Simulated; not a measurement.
# Slab bands of arsenene, 4 layers

Aim: the slab bands of arsenene, 4 layers, with their weight on the outer layers.

Method: plane-wave DFT, PBE-D3(BJ), built-in PAW, in the first sound run; inputs show where later runs differ.

## 1. Starting point

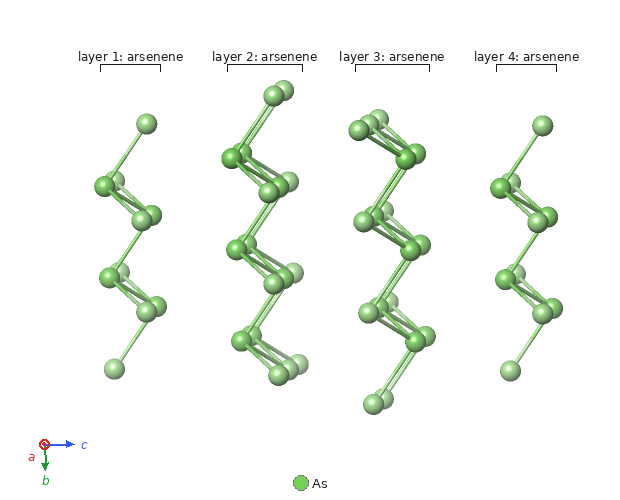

Start, viewed from the side, with the c axis across the page; arsenic green. 1×2×1 cells are drawn. Some periodic images of atoms are drawn too.

The cell holds 8 atoms: 8 As. Its edges and angles: a = 3.610 Å, b = 3.610 Å, c = 32.600 Å, α = 90.0°, β = 90.0°, γ = 120.0°. Regions: layer 1: arsenene, 2 atoms (2 As); layer 2: arsenene, 2 atoms (2 As); layer 3: arsenene, 2 atoms (2 As); layer 4: arsenene, 2 atoms (2 As). Vacuum lies along c.

As a file:

```cif
data_structure
_symmetry_space_group_name_H-M 'P 1'
_symmetry_Int_Tables_number 1
_cell_length_a 3.6100
_cell_length_b 3.6100
_cell_length_c 32.6000
_cell_angle_alpha 90.000
_cell_angle_beta 90.000
_cell_angle_gamma 120.000
_cell_volume 367.93
loop_
_atom_site_label
_atom_site_type_symbol
_atom_site_fract_x
_atom_site_fract_y
_atom_site_fract_z
_atom_site_occupancy
As1 As 0.66667 0.33333 0.27607 1
As2 As 0.33333 0.66667 0.31902 1
As3 As 0.00000 0.00000 0.41104 1
As4 As 0.66667 0.33333 0.45399 1
As5 As 0.33333 0.66667 0.54601 1
As6 As 0.00000 0.00000 0.58896 1
As7 As 0.66667 0.33333 0.68098 1
As8 As 0.33333 0.66667 0.72393 1
```

## 2. Relaxing the slab

The structure is relaxed first, because levels and dipoles at a surface follow the positions of the outer atoms.

The input, input.yaml:

```yaml
crystal:
  lattice:
    - [3.61, 0.0, 0.0]
    - [-1.805, 3.1263517077, 0.0]
    - [0.0, 0.0, 32.6]
  atoms:
    - { symbol: As, position: [0.6666666667, 0.3333333333, 0.2760736196] }
    - { symbol: As, position: [0.3333333333, 0.6666666667, 0.3190184049] }
    - { symbol: As, position: [0.0, 0.0, 0.4110429448] }
    - { symbol: As, position: [0.6666666667, 0.3333333333, 0.4539877301] }
    - { symbol: As, position: [0.3333333333, 0.6666666667, 0.5460122699] }
    - { symbol: As, position: [0.0, 0.0, 0.5889570552] }
    - { symbol: As, position: [0.6666666667, 0.3333333333, 0.6809815951] }
    - { symbol: As, position: [0.3333333333, 0.6666666667, 0.7239263804] }
kpoints:
  mp_grid: { grid: [12, 12, 1] }
hamiltonian:
  xc: pbe
  dispersion: d3bj
scf:
  occupations: { method: fermi_dirac, width: 0.1 }
  convergence: { dr2_threshold: 1.0e-08 }
efield:
  axis: 3
  dipole_correction: true
  ramp_position: 0.97
  ramp_width: 0.06
relax:
  f_tol: 0.01
  max_steps: 60
output:
  write_potential: true
  write_density: true
  volumetric_format: npy
```

Command:

```console
$ dft run input.yaml --threads 4 --pin off --max-ram 6144MiB --backend cpu --events-out ev --progress --plain --runs-dir out
```

Numbers of over 12 decimals in the logs are rounded to 6 here.

The program printed:

```text
Engine: dft, x86_64-unknown-linux-gnu
Pseudopotentials: kind: paw
Pseudopotential: As, paw, valence charge 15, recommended cutoff 420 eV (normal), As.paw
Functional definition: PBE
  parameter kappa = 0.804
  parameter beta = 0.066725
  exchange = pbe_x(kappa = kappa, mu = beta*pi^2/3)
  correlation = pbe_c(beta = beta)
Crystal: 8 atoms, lattice volume = 367.928 Å³
Basis set: ecut = 420 eV, 7105 PW (Γ), exchange–correlation on 50×50×450 points (8 copies of the dense FFT grid, shifted against one another)
Bands: 72, of which v1, the nominal top of the filled ones, is band 60 counted from 1 (59 counted from 0)
Symmetry: 6 space group operations
k-points: 19 of 144 (time reversal used)
Non-local potential: As, projectors of the file, l = 0: 2, l = 1: 2, l = 2: 3, l = 3: 1
PAW form: soft (Blöchl's): semilocal exchange-correlation on the pseudo side does not see the compensation charge
PAW one-centre angular grid: As, 590 points (default); XC on 64 Gauss nodes
Initial density: superposition of atomic densities (neutral atoms: chi_scale 0, normalization atom), corrected by the library's trained network
Initial wavefunctions: pseudopotential atomic-orbital guess
Functional: x = pbe(κ = 0.804, μ = 0.219515), c = pbe(β = 0.066725)
SCF iter   1: F=—  HF=-38851.505707 eV  |F-HF|=—  |Δ(HF+E_count)|=         —  Δρ=1.14e-3  dr2=1.10e-2  ethr=1.77e-3  p=0.000 e·Å  D=1.98e-13 V/Å  ΔV_dip=-0.00 eV  dr2_dipole=2.68e-8  V_vac-E_F(+/−)=4.19/4.19 eV  ⟨swp⟩=7.4  Hψ=5192  notcnv=0
efield: sawtooth ramp at fractional position 0.9700 (set: `efield.ramp_position`, or a place that a band, a saddle search or an elastic batch's reference lends), width 0.0600; the density the first Hamiltonian is built on has a dipole p = 0.000 e·Å; the dipole correction subtracts the counter field D = 1.98e-13 V/Å, which shifts the + side's vacuum level by -0.00 eV against the − side's; the planar-averaged density in the ramp window peaks in size at 6.8e-6 e/Å³
preconditioner: auto → LDOS  [metal: Δε(μ)=0.061 eV  Ē_g=8.811 eV  σ=0.100 eV  W_gap=0.15  n_scr=88 (ndim 8)  ℏωp=12.2 eV  f_vac=0.458  D(μ)=0.99/eV (n_scr^D=6)  β→1.0]
SCF iter   2: F=—  HF=-38851.508713 eV  |F-HF|=—  |Δ(HF+E_count)|=   3.01e-3  Δρ=7.61e-4  dr2=1.66e-2  ethr=9.14e-6  p=-0.000 e·Å  D=-2.30e-5 V/Å  ΔV_dip=0.00 eV  dr2_dipole=1.91e-7  V_vac-E_F(+/−)=4.31/4.31 eV  ⟨swp⟩=2.0  Hψ=2731  notcnv=0
SCF iter   3: F=—  HF=-38851.507532 eV  |F-HF|=—  |Δ(HF+E_count)|=   1.18e-3  Δρ=6.55e-4  dr2=1.32e-2  ethr=9.14e-6  p=0.000 e·Å  D=1.70e-5 V/Å  ΔV_dip=-0.00 eV  dr2_dipole=7.53e-8  V_vac-E_F(+/−)=4.22/4.22 eV  ⟨swp⟩=2.8  Hψ=2603  notcnv=0
SCF iter   4: F=—  HF=-38851.506164 eV  |F-HF|=—  |Δ(HF+E_count)|=   1.37e-3  Δρ=2.13e-4  dr2=1.19e-3  ethr=9.14e-6  p=0.000 e·Å  D=6.64e-6 V/Å  ΔV_dip=-0.00 eV  dr2_dipole=2.16e-8  V_vac-E_F(+/−)=4.25/4.25 eV  ⟨swp⟩=2.0  Hψ=1451  notcnv=0
SCF iter   5: F=—  HF=-38851.505948 eV  |F-HF|=—  |Δ(HF+E_count)|=   2.16e-4  Δρ=5.22e-5  dr2=6.75e-5  ethr=9.90e-7  p=0.000 e·Å  D=9.12e-7 V/Å  ΔV_dip=-0.00 eV  dr2_dipole=5.71e-10  V_vac-E_F(+/−)=4.25/4.25 eV  ⟨swp⟩=2.5  Hψ=2106  notcnv=0
SCF iter   6: F=—  HF=-38851.505950 eV  |F-HF|=—  |Δ(HF+E_count)|=   1.60e-6  Δρ=1.27e-5  dr2=4.82e-6  ethr=5.63e-8  p=0.000 e·Å  D=1.82e-6 V/Å  ΔV_dip=-0.00 eV  dr2_dipole=8.71e-10  V_vac-E_F(+/−)=4.26/4.26 eV  ⟨swp⟩=2.7  Hψ=2351  notcnv=0
SCF iter   7: F=—  HF=-38851.505932 eV  |F-HF|=—  |Δ(HF+E_count)|=   1.84e-5  Δρ=2.77e-6  dr2=4.82e-8  ethr=4.02e-9  p=-0.000 e·Å  D=-3.64e-7 V/Å  ΔV_dip=0.00 eV  dr2_dipole=2.46e-11  V_vac-E_F(+/−)=4.26/4.26 eV  ⟨swp⟩=2.0  Hψ=1526  notcnv=0
SCF iter   8: F=-38851.505932 eV  HF=-38851.505932 eV  |F-HF|=2.11e-10  |Δ(HF+E_count)|=   3.22e-8  Δρ=8.68e-7  dr2=6.30e-9  ethr=8.33e-12  p=0.000 e·Å  D=9.71e-7 V/Å  ΔV_dip=-0.00 eV  dr2_dipole=2.10e-10  V_vac-E_F(+/−)=4.26/4.26 eV  ⟨swp⟩=8.7  Hψ=8089  notcnv=0
SCF 1 converged in 8 iterations: F = -38851.505932 eV  dr2 = 6.30e-9
  greatest PAW one-centre occupation: 0.999 electrons in one spin orbital (limit 2), on the As atom at site 5 (counted from 0), in its partial waves of l = 2
relax step   1: F+E_penalty+E_count = -38851.50593155 eV  Δ(F+E_penalty+E_count) = +0.000e0 eV  max|allowed force component| = 3.042e-1 eV/Å  Δτ_max = 0.0000 Å  (8 SCF iters, accepted)
Initial density: handed on by an earlier stage of this run
Initial wavefunctions: those handed on with the density
iter 1 solved again at ethr=6.27e-5 eV; its pass at ethr=3.10e-3 eV (dr2=7.52e-2 eV) is discarded
SCF iter   1: F=—  HF=-38851.546211 eV  |F-HF|=—  |Δ(HF+E_count)|=         —  Δρ=7.05e-3  dr2=7.54e-2  ethr=6.27e-5  p=0.000 e·Å  D=9.71e-7 V/Å  ΔV_dip=-0.00 eV  dr2_dipole=1.77e-10  V_vac-E_F(+/−)=4.19/4.19 eV  ⟨swp⟩=1.6  Hψ=4797  notcnv=0  defer=10
efield: sawtooth ramp at fractional position 0.9700 (set: `efield.ramp_position`, or a place that a band, a saddle search or an elastic batch's reference lends), width 0.0600; the density the first Hamiltonian is built on has a dipole p = 0.000 e·Å; the dipole correction subtracts the counter field D = 9.71e-7 V/Å, which shifts the + side's vacuum level by -0.00 eV against the − side's; the planar-averaged density in the ramp window peaks in size at 8.3e-8 e/Å³
preconditioner: auto → LDOS  [metal: Δε(μ)=0.018 eV  Ē_g=8.935 eV  σ=0.100 eV  W_gap=0.04  n_scr=88 (ndim 8)  ℏωp=12.2 eV  f_vac=0.470  D(μ)=1.00/eV (n_scr^D=6)  β→1.0]
SCF iter   2: F=—  HF=-38851.561660 eV  |F-HF|=—  |Δ(HF+E_count)|=   1.54e-2  Δρ=1.38e-3  dr2=4.17e-2  ethr=6.27e-5  p=-0.000 e·Å  D=-1.16e-5 V/Å  ΔV_dip=0.00 eV  dr2_dipole=3.04e-8  V_vac-E_F(+/−)=4.15/4.15 eV  ⟨swp⟩=2.0  Hψ=1924  notcnv=0  defer=10
SCF iter   3: F=—  HF=-38851.563117 eV  |F-HF|=—  |Δ(HF+E_count)|=   1.46e-3  Δρ=1.45e-3  dr2=6.55e-2  ethr=3.48e-5  p=0.000 e·Å  D=7.95e-6 V/Å  ΔV_dip=-0.00 eV  dr2_dipole=1.41e-8  V_vac-E_F(+/−)=4.32/4.32 eV  ⟨swp⟩=2.0  Hψ=1909  notcnv=0  defer=10
SCF iter   4: F=—  HF=-38851.555481 eV  |F-HF|=—  |Δ(HF+E_count)|=   7.64e-3  Δρ=3.18e-4  dr2=2.24e-3  ethr=3.48e-5  p=0.000 e·Å  D=9.99e-7 V/Å  ΔV_dip=-0.00 eV  dr2_dipole=3.42e-10  V_vac-E_F(+/−)=4.24/4.24 eV  ⟨swp⟩=2.0  Hψ=1509  notcnv=0  defer=10
SCF iter   5: F=—  HF=-38851.555185 eV  |F-HF|=—  |Δ(HF+E_count)|=   2.96e-4  Δρ=6.37e-5  dr2=7.97e-5  ethr=1.86e-6  p=0.000 e·Å  D=3.03e-7 V/Å  ΔV_dip=-0.00 eV  dr2_dipole=3.48e-11  V_vac-E_F(+/−)=4.22/4.22 eV  ⟨swp⟩=2.0  Hψ=1559  notcnv=0  defer=10
[...]
SCF iter   7: F=—  HF=-38851.607770 eV  |F-HF|=—  |Δ(HF+E_count)|=   1.49e-5  Δρ=5.03e-6  dr2=1.37e-7  ethr=8.83e-10  p=0.000 e·Å  D=9.57e-8 V/Å  ΔV_dip=-0.00 eV  dr2_dipole=5.30e-12  V_vac-E_F(+/−)=4.19/4.19 eV  ⟨swp⟩=2.8  Hψ=2472  notcnv=0  defer=14
SCF iter   8: F=-38851.607770 eV  HF=-38851.607770 eV  |F-HF|=8.03e-9  |Δ(HF+E_count)|=   8.81e-8  Δρ=1.42e-6  dr2=6.58e-9  ethr=8.33e-12  p=-0.000 e·Å  D=-2.43e-7 V/Å  ΔV_dip=0.00 eV  dr2_dipole=4.58e-12  V_vac-E_F(+/−)=4.19/4.19 eV  ⟨swp⟩=6.9  Hψ=8379  notcnv=0
SCF 3 converged in 8 iterations: F = -38851.607770 eV  dr2 = 6.58e-9
relax step   3: F+E_penalty+E_count = -38851.60776968 eV  Δ(F+E_penalty+E_count) = -5.260e-2 eV  max|allowed force component| = 9.293e-2 eV/Å  Δτ_max = 0.1980 Å  (8 SCF iters, accepted)
[...]
relax step   4: F+E_penalty+E_count = -38851.65271626 eV  Δ(F+E_penalty+E_count) = -4.495e-2 eV  max|allowed force component| = 4.859e-2 eV/Å  Δτ_max = 0.1954 Å  (8 SCF iters, accepted)
[...]
relax step   5: F+E_penalty+E_count = -38851.68812531 eV  Δ(F+E_penalty+E_count) = -3.541e-2 eV  max|allowed force component| = 3.457e-2 eV/Å  Δτ_max = 0.1947 Å  (8 SCF iters, accepted)
[...]
relax step   6: F+E_penalty+E_count = -38851.70833893 eV  Δ(F+E_penalty+E_count) = -2.021e-2 eV  max|allowed force component| = 1.805e-2 eV/Å  Δτ_max = 0.1945 Å  (8 SCF iters, accepted)
[...]
relax step   7: F+E_penalty+E_count = -38851.70587396 eV  Δ(F+E_penalty+E_count) = +2.465e-3 eV  max|allowed force component| = 2.149e-1 eV/Å  Δτ_max = 0.1324 Å  (8 SCF iters, rejected (line search))
[...]
relax step   8: F+E_penalty+E_count = -38851.71064663 eV  Δ(F+E_penalty+E_count) = -2.308e-3 eV  max|allowed force component| = 1.227e-2 eV/Å  Δτ_max = 0.0649 Å  (8 SCF iters, accepted)
SCF iter   1: F=—  HF=-38851.710695 eV  |F-HF|=—  |Δ(HF+E_count)|=         —  Δρ=9.02e-4  dr2=1.32e-3  ethr=1.34e-5  p=-0.000 e·Å  D=-4.42e-8 V/Å  ΔV_dip=0.00 eV  dr2_dipole=9.59e-13  V_vac-E_F(+/−)=4.16/4.16 eV  ⟨swp⟩=2.8  Hψ=2518  notcnv=0  defer=16
efield: sawtooth ramp at fractional position 0.9700 (set: `efield.ramp_position`, or a place that a band, a saddle search or an elastic batch's reference lends), width 0.0600; the density the first Hamiltonian is built on has a dipole p = -0.000 e·Å; the dipole correction subtracts the counter field D = -4.42e-8 V/Å, which shifts the + side's vacuum level by +0.00 eV against the − side's; the planar-averaged density in the ramp window peaks in size at 7.7e-8 e/Å³
preconditioner: auto → LDOS  [metal: Δε(μ)=0.231 eV  Ē_g=9.255 eV  σ=0.100 eV  W_gap=0.48  n_scr=88 (ndim 8)  ℏωp=12.2 eV  f_vac=0.522  D(μ)=1.34/eV (n_scr^D=8)  β→1.0]
SCF iter   2: F=—  HF=-38851.710865 eV  |F-HF|=—  |Δ(HF+E_count)|=   1.70e-4  Δρ=1.14e-4  dr2=1.86e-4  ethr=1.10e-6  p=0.000 e·Å  D=1.65e-8 V/Å  ΔV_dip=-0.00 eV  dr2_dipole=8.55e-12  V_vac-E_F(+/−)=4.15/4.15 eV  ⟨swp⟩=2.0  Hψ=1929  notcnv=0  defer=16
SCF iter   3: F=—  HF=-38851.710853 eV  |F-HF|=—  |Δ(HF+E_count)|=   1.27e-5  Δρ=6.83e-5  dr2=1.36e-4  ethr=1.55e-7  p=-0.000 e·Å  D=-3.11e-7 V/Å  ΔV_dip=0.00 eV  dr2_dipole=1.99e-11  V_vac-E_F(+/−)=4.17/4.17 eV  ⟨swp⟩=2.0  Hψ=1720  notcnv=0  defer=16
SCF iter   4: F=—  HF=-38851.710838 eV  |F-HF|=—  |Δ(HF+E_count)|=   1.43e-5  Δρ=2.33e-5  dr2=8.15e-6  ethr=1.13e-7  p=-0.000 e·Å  D=-1.94e-8 V/Å  ΔV_dip=0.00 eV  dr2_dipole=9.48e-13  V_vac-E_F(+/−)=4.16/4.16 eV  ⟨swp⟩=2.0  Hψ=1461  notcnv=0  defer=16
SCF iter   5: F=—  HF=-38851.710823 eV  |F-HF|=—  |Δ(HF+E_count)|=   1.51e-5  Δρ=7.62e-6  dr2=7.54e-7  ethr=6.79e-9  p=-0.000 e·Å  D=-1.71e-9 V/Å  ΔV_dip=0.00 eV  dr2_dipole=4.81e-14  V_vac-E_F(+/−)=4.16/4.16 eV  ⟨swp⟩=2.1  Hψ=1710  notcnv=0  defer=16
SCF iter   6: F=—  HF=-38851.710823 eV  |F-HF|=—  |Δ(HF+E_count)|=   1.18e-7  Δρ=1.57e-6  dr2=2.12e-8  ethr=6.28e-10  p=-0.000 e·Å  D=-4.38e-9 V/Å  ΔV_dip=0.00 eV  dr2_dipole=3.32e-16  V_vac-E_F(+/−)=4.16/4.16 eV  ⟨swp⟩=2.0  Hψ=1623  notcnv=0  defer=16
SCF iter   7: F=-38851.710823 eV  HF=-38851.710823 eV  |F-HF|=7.28e-11  |Δ(HF+E_count)|=   4.21e-9  Δρ=3.18e-7  dr2=9.40e-10  ethr=8.33e-12  p=0.000 e·Å  D=2.49e-8 V/Å  ΔV_dip=-0.00 eV  dr2_dipole=1.65e-13  V_vac-E_F(+/−)=4.16/4.16 eV  ⟨swp⟩=8.6  Hψ=7978  notcnv=0
SCF 9 converged in 7 iterations: F = -38851.710823 eV  dr2 = 9.40e-10
relax step   9: F+E_penalty+E_count = -38851.71082316 eV  Δ(F+E_penalty+E_count) = -1.765e-4 eV  max|allowed force component| = 1.589e-3 eV/Å  Δτ_max = 0.0230 Å  (7 SCF iters, accepted)
NSCF: frozen V_eff on 19 k-points
the band table was solved once a step of the walk had ended and its energy, with any forces and stress, was formed, with the checks that follow a solve (5998 applications of the Hamiltonian). They found nothing against the state; the energy, forces and stress were not computed again (output.eigenvalues in the input reference)
SCF converged after 7 iterations
Free energy (F): -38851.710823 eV
Harris-Foulkes:  -38851.710823 eV  (|F-HF|=7.28e-11)
Internal energy: -38851.664109 eV  (E = F + TS)
E sigma→0 (E₀):  -38851.687466 eV
Entropy (-TS):   -0.046714 eV (-5.839 meV/atom)
Fermi energy:    2.903252 eV
Dipole field:    D = -0.000000 V/Å  (p = -0.000001 e·Å, saw-weighted, corrected)
Work function:   Φ+ = 4.1609 eV   Φ− = 4.1609 eV
Levels:          The Fermi level and band energies are counted from a zero that moves with the ramp; work functions are not
--- Per-component energies (eV) ---
  E_band       = -2825.170464
  E_kinetic    = 823.782181
  E_local      = -204490.705568  (includes V_loc(G=0)·N_el)
  E_nonlocal   = -5365.628527
  E_hartree    = 102489.240682
  E_xc         = -635.401049
  E_vxc        = -635.642429  (∫ρ·V_xc dr)
  E_paw        = -14676.424528  (= ΣΔE_a)
  E_vpaw       = 1864.545855  (= ΣTr[D̂ρ^β])
  E_aug_tail   = 0.000049  (compensation charges beyond the density's cutoff)
  E_efield     = 0.000000  (sawtooth field / dipole correction)
  E_vefield    = 0.000000  (∫n·V_field dr)
  E_ewald      = 83006.419862
  E_disp       = -2.947211  (pairwise vdW)
  E_smearing   = -0.046714  (= −TS)
  E_closure    = 0.000000  (closes the sum)
  Σ components = -38851.710823   (vs F -38851.710823, Δ=0.00e0)
--- Forces (eV/Å), atoms counted from 1 ---
  atom   1  As     0.00000000     0.00000000    -0.00158923
  atom   2  As     0.00000000     0.00000000     0.00155530
  atom   3  As     0.00000000    -0.00000000     0.00033996
  atom   4  As     0.00000000     0.00000000    -0.00129080
  atom   5  As     0.00000000    -0.00000000     0.00129060
  atom   6  As     0.00000000     0.00000000    -0.00034055
  atom   7  As     0.00000000    -0.00000000    -0.00155359
  atom   8  As     0.00000000     0.00000000     0.00158843
  max |Σ_I F_I| component: 1.21e-7 eV/Å
--- Band table (eV; the first three rows and the last of 19) ---
  k-point 0: bands = [... 56 lower, 1.5719, 1.5719, 2.2450, 3.1308, 3.3209, 4.2368, 4.2368, 4.7277, ... 8 higher]
  k-point 1: bands = [... 56 lower, 1.4587, 1.5938, 2.6864, 3.2636, 3.8044, 4.3830, 4.4018, 4.4344, ... 8 higher]
  k-point 2: bands = [... 56 lower, 1.1085, 1.5561, 1.9933, 2.6824, 3.7369, 4.2946, 4.4899, 4.7601, ... 8 higher]
  k-point 18: bands = [... 56 lower, -0.5253, -0.2405, 0.1472, 0.1472, 3.4584, 3.9159, 3.9159, 4.2751, ... 8 higher]
--- Relaxed structure (9 steps of the walk, 8 accepted, 0 SCFs on fresh bases) ---
  F+E_penalty+E_count = -38851.71082316 eV   max|allowed force component| = 1.589e-3 eV/Å
  atoms:
    - { symbol: As, position: [0.666667, 0.333333, 0.308455] }
    - { symbol: As, position: [0.333333, 0.666667, 0.350434] }
    - { symbol: As, position: [0, 0, 0.422459] }
    - { symbol: As, position: [0.666667, 0.333333, 0.464003] }
    - { symbol: As, position: [0.333333, 0.666667, 0.535997] }
    - { symbol: As, position: [0, 0, 0.577541] }
    - { symbol: As, position: [0.666667, 0.333333, 0.649566] }
    - { symbol: As, position: [0.333333, 0.666667, 0.691545] }
```

It took 96 s on 4 threads of Intel Xeon Platinum 8488C (Sapphire Rapids), shared host; peak memory 1.1 GiB; 6 min of CPU time.

Relaxation path:

| step | energy less that of the first step (eV) | largest force component (eV/Å) |
| --- | --- | --- |
| 1 | 0.0000 | 0.3042 |
| 2 | -0.0492 | 0.2277 |
| 3 | -0.1018 | 0.0929 |
| 4 | -0.1468 | 0.0486 |
| 5 | -0.1822 | 0.0346 |
| 6 | -0.2024 | 0.0180 |
| 7 | -0.1999 | 0.2149 |
| 8 | -0.2047 | 0.0123 |
| 9 | -0.2049 | 0.0016 |

Relaxation step 7 was tried and not accepted.

The run keeps the 6 symmetry operations that it works with, so distortions that break them were not tested.

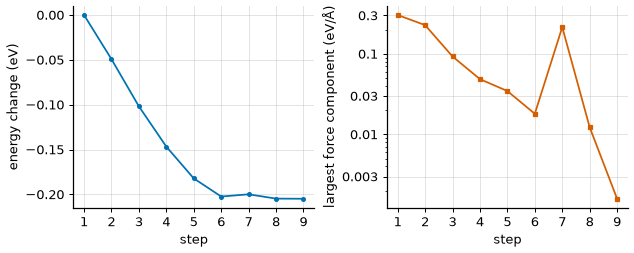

Energy and largest force along the relaxation.

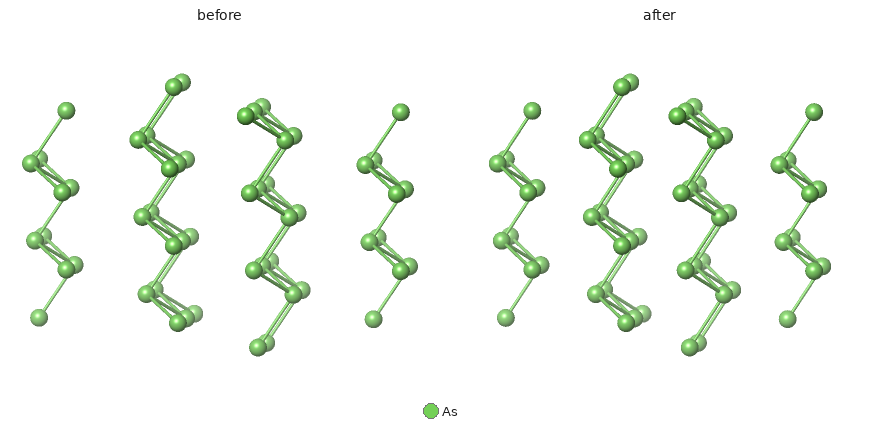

Before and after, at one scale.

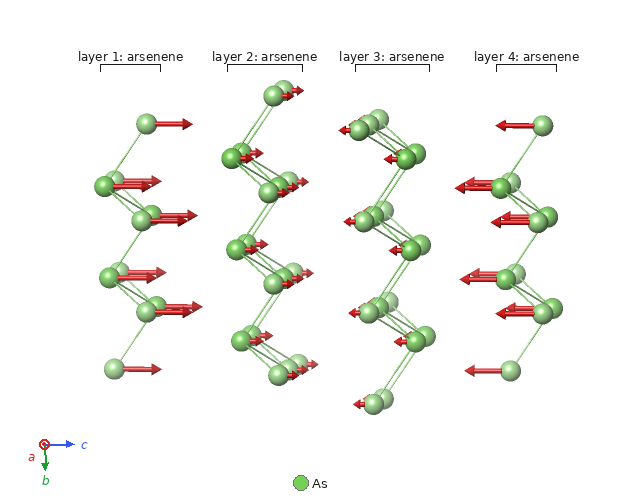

Displacements in the relaxation, exaggerated; the longest in the cell stands for 1.06 Å. 1×2×1 cells are drawn. Some periodic images of atoms are drawn too.

The atoms that moved most (Å):

| atom | dx | dy | dz | length |
| --- | --- | --- | --- | --- |
| As8 | 0.000 | 0.000 | -1.056 | 1.056 |
| As1 | 0.000 | 0.000 | 1.056 | 1.056 |
| As7 | 0.000 | 0.000 | -1.024 | 1.024 |
| As2 | 0.000 | 0.000 | 1.024 | 1.024 |
| As3 | 0.000 | 0.000 | 0.372 | 0.372 |
| As6 | 0.000 | 0.000 | -0.372 | 0.372 |
| As4 | 0.000 | 0.000 | 0.326 | 0.326 |
| As5 | 0.000 | 0.000 | -0.326 | 0.326 |

Numbers from this step:

- energy at zero smearing: -38851.6875 eV
- work function, upper face: 4.161 eV

The relaxation took 9 steps and lowered the energy by 0.20 eV; the largest force on the free atoms ends at 0.0016 eV/Å.

The work function of the upper face is 4.16 eV.

(Part 1 of 2 ends here.)

[Logs are printed without paths, hosts, clocks, repeated set-up lines and the standing remarks that a program may print on its own settings, such as how far it seeks lower states.]

[Hosts, paths, dates, database ids (printed as entryN), source tags and the programs' standing remarks are cut or masked in the printed files.]

[Maps of the electrostatic potential energy from the program leave out the sawtooth potential of an applied field or a dipole correction, so their vacuum need not be flat; planar profiles and work functions include it.]
